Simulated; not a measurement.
**Geometry relaxation of C18H18LaN3O6 (part 2 of 2)**

Continued. System: C18H18LaN3O6 (La(3-CNacac)3). Method: RKS PBE-D4/def2-SVP. The geometry: GFN2-xTB start.

Trajectory as extended XYZ (Å, eV, eV/Å), 2 of the 22 frames kept, from step=1 to step=22
```
46
Properties=species:S:1:pos:R:3:forces:R:3 step=1 energy=-36509.40093
La    0.0901    0.0810   -0.1011    0.2362   0.1967  -0.2687
O     0.1220    0.2143    2.0890   -0.0522   0.1496   2.7069
C     1.0535    0.2092    2.9333   -0.0645   0.0399   1.4786
C     0.6868    0.2432    4.3971   -0.1112  -0.0027  -0.6293
C     2.4360    0.1764    2.6105   -0.2248  -0.0157  -0.2739
C     3.3586    0.1628    3.6751   -1.6515   0.0240  -1.9051
N     4.1122    0.1487    4.5417    2.2354  -0.0365   2.5752
C     2.9528    0.1620    1.2876    1.4911   0.0256   0.1876
C     4.4539    0.1326    1.1319   -0.6205  -0.0046  -0.1995
O     2.2496    0.1787    0.2460    2.7241   0.2605   0.3518
H     1.0698   -0.6441    4.8986    0.2675  -0.4994   0.3813
H     1.1353    1.1111    4.8776    0.3016   0.4818   0.3670
H    -0.3952    0.2832    4.4993   -0.5816   0.0200   0.0565
H     4.8646   -0.7506    1.6178    0.3248  -0.5018   0.3428
H     4.7081    0.1226    0.0748    0.1441  -0.0052  -0.5791
H     4.8972    1.0055    1.6078    0.3382   0.4926   0.3367
O    -2.0990    0.1245   -0.2314   -2.7128  -0.0392  -0.1646
C    -2.9389    1.0594   -0.1968   -1.4873  -0.0473  -0.0246
C    -4.4046    0.6994   -0.2147    0.6337  -0.1135   0.0031
C    -2.6093    2.4398   -0.1466    0.2775  -0.2342   0.0174
C    -3.6694    3.3664   -0.1013    1.8826  -1.6460  -0.0829
N    -4.5339    4.1216   -0.0632   -2.5554   2.2334   0.1111
C    -1.2839    2.9507   -0.1453   -0.1725   1.4868  -0.0121
C    -1.1211    4.4505   -0.0959    0.1977  -0.6198  -0.0012
O    -0.2458    2.2435   -0.1901   -0.3381   2.7219  -0.2655
H    -4.8950    1.0818    0.6787   -0.3765   0.2699   0.5079
H    -4.8923    1.1525   -1.0761   -0.3727   0.3088  -0.4841
H    -4.5122   -0.3819   -0.2576   -0.0596  -0.5874  -0.0236
H    -1.5953    4.8505    0.7984   -0.3352   0.3204   0.5106
H    -0.0628    4.6999   -0.0945    0.5783   0.1410   0.0002
H    -1.6047    4.9084   -0.9569   -0.3411   0.3456  -0.4851
O     0.2233   -2.1087   -0.1456    0.1555  -2.7041   0.0394
C     0.2085   -2.9486   -1.0810    0.0369  -1.4789   0.0504
C     0.2335   -4.4143   -0.7214    0.0164   0.6368   0.1100
C     0.1717   -2.6187   -2.4618   -0.0206   0.2745   0.2269
C     0.1466   -3.6782   -3.3898    0.0478   1.8888   1.6573
N     0.1254   -4.5422   -4.1463   -0.0627  -2.5592  -2.2415
C     0.1636   -1.2930   -2.9716    0.0211  -0.1760  -1.4884
C     0.1305   -1.1294   -4.4718   -0.0082   0.1980   0.6204
O     0.1893   -0.2551   -2.2631    0.2684  -0.3343  -2.7156
H    -0.6714   -4.9007   -1.0812   -0.5252  -0.3767  -0.2595
H     1.0807   -4.9058   -1.1958    0.4755  -0.3769  -0.3200
H     0.3009   -4.5218    0.3585    0.0323  -0.0602   0.5925
H    -0.7522   -1.6151   -4.8836   -0.5008  -0.3413  -0.3260
H     0.1184   -0.0709   -4.7203   -0.0056   0.5784  -0.1409
H     1.0038   -1.6010   -4.9190    0.4941  -0.3343  -0.3405
46
Properties=species:S:1:pos:R:3:forces:R:3 step=22 energy=-36512.71337
La   -0.0027   -0.0010    0.0045   -0.0016  -0.0018  -0.0031
O     0.4702   -0.4926    2.3316   -0.0025   0.0001  -0.0006
C     1.4088   -0.3887    3.1841    0.0069  -0.0012   0.0025
C     1.1497   -0.8842    4.5855    0.0007   0.0036  -0.0030
C     2.6940    0.1767    2.8728   -0.0051  -0.0035   0.0004
C     3.6705    0.2414    3.9115    0.0061   0.0082  -0.0018
N     4.4771    0.2972    4.7666   -0.0045  -0.0044  -0.0008
C     3.0508    0.6807    1.5739    0.0053   0.0009   0.0010
C     4.4325    1.2503    1.3665   -0.0049   0.0012   0.0023
O     2.2553    0.6700    0.5812   -0.0012  -0.0010   0.0041
H     1.8809   -1.6712    4.8630   -0.0029   0.0054  -0.0008
H     1.2872   -0.0654    5.3215   -0.0007  -0.0075  -0.0046
H     0.1227   -1.2845    4.6551    0.0060   0.0032  -0.0016
H     5.2077    0.4926    1.6026   -0.0025   0.0051   0.0006
H     4.5426    1.5885    0.3209   -0.0021  -0.0024   0.0065
H     4.6126    2.0987    2.0584    0.0012  -0.0073  -0.0041
O    -2.3323    0.4654    0.4916   -0.0003  -0.0035  -0.0018
C    -3.1877    1.4011    0.3851    0.0010   0.0087   0.0065
C    -4.5899    1.1370    0.8753    0.0012  -0.0007  -0.0051
C    -2.8784    2.6882   -0.1771   -0.0012  -0.0050   0.0044
C    -3.9200    3.6613   -0.2449    0.0015   0.0048  -0.0076
N    -4.7780    4.4647   -0.3031    0.0007  -0.0034   0.0041
C    -1.5783    3.0503   -0.6741   -0.0011   0.0027  -0.0079
C    -1.3727    4.4336   -1.2403   -0.0025  -0.0045   0.0015
O    -0.5831    2.2578   -0.6607   -0.0027  -0.0004   0.0026
H    -4.8705    1.8635    1.6655    0.0013  -0.0031  -0.0057
H    -5.3242    1.2777    0.0556    0.0044  -0.0012   0.0081
H    -4.6588    0.1078    1.2703    0.0017   0.0074  -0.0037
H    -1.6112    5.2065   -0.4809   -0.0006  -0.0023  -0.0053
H    -0.3267    4.5466   -1.5764   -0.0054  -0.0018   0.0022
H    -2.0636    4.6148   -2.0892    0.0040   0.0006   0.0077
O    -0.4868   -2.3293   -0.4717   -0.0026   0.0007   0.0017
C    -0.3801   -3.1805   -1.4113    0.0073  -0.0029  -0.0012
C    -0.8692   -4.5842   -1.1530    0.0009   0.0029  -0.0018
C     0.1841   -2.8658   -2.6961   -0.0037  -0.0013   0.0041
C     0.2527   -3.9032   -3.6737    0.0075   0.0017  -0.0046
N     0.3117   -4.7576   -4.4809   -0.0042   0.0008   0.0037
C     0.6826   -1.5645   -3.0516   -0.0065   0.0041  -0.0079
C     1.2494   -1.3527   -4.4338    0.0033  -0.0032   0.0062
O     0.6679   -0.5726   -2.2550    0.0012  -0.0039   0.0024
H    -1.6566   -4.8638   -1.8829    0.0048   0.0003   0.0029
H    -0.0478   -5.3168   -1.2934   -0.0075   0.0052   0.0008
H    -1.2671   -4.6569   -0.1253    0.0030   0.0019  -0.0065
H     0.4909   -1.5889   -5.2081    0.0049  -0.0008   0.0030
H     1.5846   -0.3059   -4.5423   -0.0021  -0.0063   0.0022
H     2.0992   -2.0420   -4.6170   -0.0067   0.0039  -0.0020
```

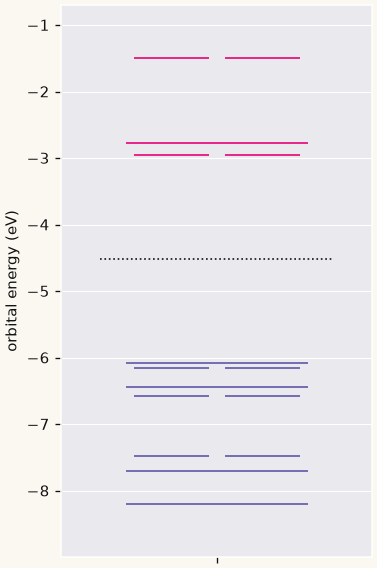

**Figure 1.** Orbital energies near the frontier; the dotted line parts filled from empty levels, and levels within 0.02 eV of each other stand side by side. Highest filled −6.07 eV, lowest empty −2.96 eV, 3.11 eV apart.

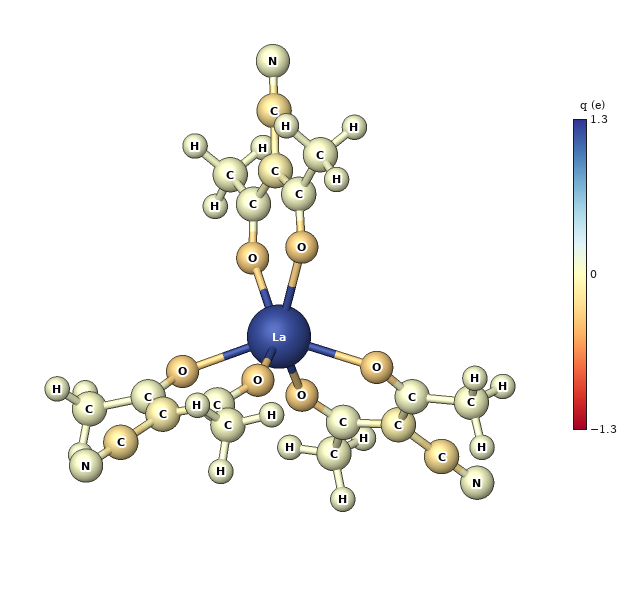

**Figure 2.** Mulliken charges, as the colour of each atom (ball-and-stick view, seen at a tilt). By element: La +1.20, O −0.32, C −0.23 to +0.04, N +0.04 and H +0.05 to +0.07 e.

The run was set up as follows.

The input
```yaml
crystal:
  periodic: [false, false, false]
  atoms:
    - {symbol: La, position_ang: [0.090080, 0.080990, -0.101070]}
    - {symbol: O, position_ang: [0.122030, 0.214330, 2.089010]}
    - {symbol: C, position_ang: [1.053550, 0.209170, 2.933340]}
    - {symbol: C, position_ang: [0.686840, 0.243160, 4.397150]}
    - {symbol: C, position_ang: [2.436040, 0.176410, 2.610540]}
    - {symbol: C, position_ang: [3.358650, 0.162760, 3.675080]}
    - {symbol: N, position_ang: [4.112200, 0.148690, 4.541660]}
    - {symbol: C, position_ang: [2.952830, 0.162050, 1.287580]}
    - {symbol: C, position_ang: [4.453930, 0.132580, 1.131880]}
    - {symbol: O, position_ang: [2.249570, 0.178730, 0.246020]}
    - {symbol: H, position_ang: [1.069840, -0.644140, 4.898630]}
    - {symbol: H, position_ang: [1.135330, 1.111140, 4.877590]}
    - {symbol: H, position_ang: [-0.395210, 0.283170, 4.499340]}
    - {symbol: H, position_ang: [4.864570, -0.750620, 1.617830]}
    - {symbol: H, position_ang: [4.708080, 0.122610, 0.074770]}
    - {symbol: H, position_ang: [4.897250, 1.005480, 1.607780]}
    - {symbol: O, position_ang: [-2.099030, 0.124490, -0.231390]}
    - {symbol: C, position_ang: [-2.938870, 1.059370, -0.196850]}
    - {symbol: C, position_ang: [-4.404640, 0.699390, -0.214710]}
    - {symbol: C, position_ang: [-2.609320, 2.439850, -0.146570]}
    - {symbol: C, position_ang: [-3.669370, 3.366410, -0.101320]}
    - {symbol: N, position_ang: [-4.533920, 4.121630, -0.063200]}
    - {symbol: C, position_ang: [-1.283930, 2.950660, -0.145280]}
    - {symbol: C, position_ang: [-1.121100, 4.450450, -0.095930]}
    - {symbol: O, position_ang: [-0.245800, 2.243460, -0.190070]}
    - {symbol: H, position_ang: [-4.895040, 1.081810, 0.678750]}
    - {symbol: H, position_ang: [-4.892270, 1.152490, -1.076080]}
    - {symbol: H, position_ang: [-4.512150, -0.381860, -0.257600]}
    - {symbol: H, position_ang: [-1.595250, 4.850490, 0.798440]}
    - {symbol: H, position_ang: [-0.062770, 4.699860, -0.094540]}
    - {symbol: H, position_ang: [-1.604740, 4.908430, -0.956930]}
    - {symbol: O, position_ang: [0.223330, -2.108740, -0.145620]}
    - {symbol: C, position_ang: [0.208480, -2.948620, -1.081030]}
    - {symbol: C, position_ang: [0.233500, -4.414270, -0.721390]}
    - {symbol: C, position_ang: [0.171690, -2.618670, -2.461770]}
    - {symbol: C, position_ang: [0.146600, -3.678240, -3.389800]}
    - {symbol: N, position_ang: [0.125390, -4.542190, -4.146290]}
    - {symbol: C, position_ang: [0.163610, -1.292950, -2.971610]}
    - {symbol: C, position_ang: [0.130550, -1.129380, -4.471780]}
    - {symbol: O, position_ang: [0.189310, -0.255140, -2.263080]}
    - {symbol: H, position_ang: [-0.671420, -4.900690, -1.081220]}
    - {symbol: H, position_ang: [1.080730, -4.905800, -1.195770]}
    - {symbol: H, position_ang: [0.300900, -4.521770, 0.358460]}
    - {symbol: H, position_ang: [-0.752200, -1.615060, -4.883630]}
    - {symbol: H, position_ang: [0.118380, -0.070910, -4.720300]}
    - {symbol: H, position_ang: [1.003790, -1.601010, -4.919040]}
basis:
  gaussian: {orbitals: def2-SVP, fitting: {mean_field: def2-universal-jkfit}}
hamiltonian: {xc: pbe, dispersion: d4}
scf: {lower_state_search: "off"}
output: {orbitals: {seedname: orbitals}}
relax: {f_tol: 0.03, max_steps: 70}
```

Run as:
```bash
dft run in.yaml --threads 2 --pin off --events-out ev --progress --plain --max-ram 32768MiB --backend cuda --devices 0, --max-vram 18GiB
```

Key numbers

```json
{"quantity": "outcome", "value": "converged"}
{"quantity": "total energy", "value": "−36512.7135 eV"}
{"quantity": "mean-field energy", "value": "−36511.1174 eV"}
{"quantity": "dispersion energy", "value": "−1.5960 eV"}
{"quantity": "HOMO", "value": "−6.07 eV"}
{"quantity": "LUMO", "value": "−2.96 eV"}
{"quantity": "largest force (length of the vector) at the end", "value": "0.011 eV/Å"}
{"quantity": "dipole moment", "value": "0.03 D"}
{"quantity": "hardware", "value": "2 CPU threads and a GPU, shared host"}
{"quantity": "wall time", "value": "95 s (CPU time 2.3 min)"}
{"quantity": "peak memory", "value": "1.1 GiB"}
```

Hardware: one NVIDIA H100 GPU, with 2 threads of AMD EPYC 7R13. The machine and GPU were shared, and the program was a development build.
